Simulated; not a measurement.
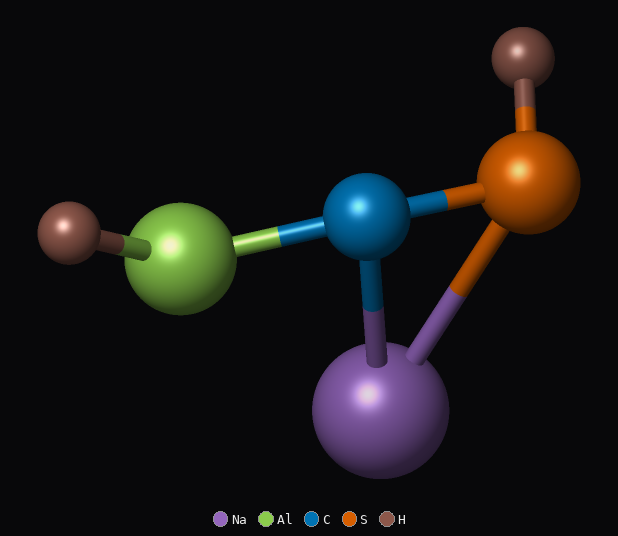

A ball-and-stick model of a molecule. Every bond is drawn as one stick, whatever its order.

The computed structure is the end point of a PBE0-D4/def2-TZVP optimisation. No frequency run is at hand to confirm it as a minimum.

Description:

The molecule is CH₂AlNaS. The point group is C1. Coordination, clear cases only: 1 Al bent; 1 S trigonal pyramidal.

Timing: the PBE0-D4/def2-TZVP run behind this (6 atoms in its input) needed 79 s of wall time on 2 threads of Arm Neoverse V2. The host was shared with other jobs. The program was a development build.
